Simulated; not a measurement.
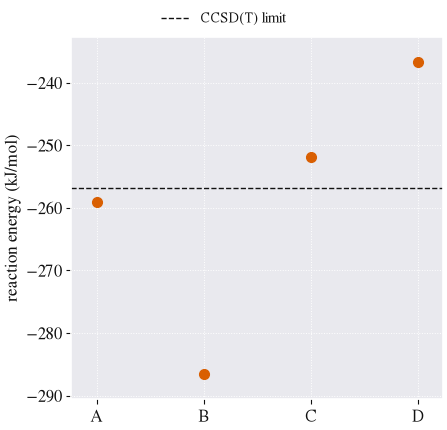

Electronic reaction energy of C₂H₅ClMg (C[CH2][Mg][Cl]) + CH₂ClF (FCCl) → MgCl₂ ([Cl][Mg][Cl]) + C₃H₇F (CCCF) (SMILES in brackets) at several levels (functionals in def2-TZVPP unless a basis is named), isolated molecules at PBE0-D4 triple-zeta geometries, minima by their frequencies, no zero-point or thermal terms. The line is frozen-core CCSD(T) at the basis limit (MP2 extrapolated from triple and quadruple zeta, plus CCSD(T) less MP2 in a smaller set). No dispersion term is added to CAM-B3LYP.

Question: The letters stand for CAM-B3LYP, HF/def2-TZVPP, PBE-D4 and PBE0-D4. Which is which?

Answer: A: CAM-B3LYP (−259.0 kJ/mol); B: HF/def2-TZVPP (−286.6 kJ/mol); C: PBE0-D4 (−251.9 kJ/mol); D: PBE-D4 (−236.7 kJ/mol).

Note: outer-core shells are correlated without core-valence functions, which makes the correlated values less sure; one conformer of each flexible molecule.
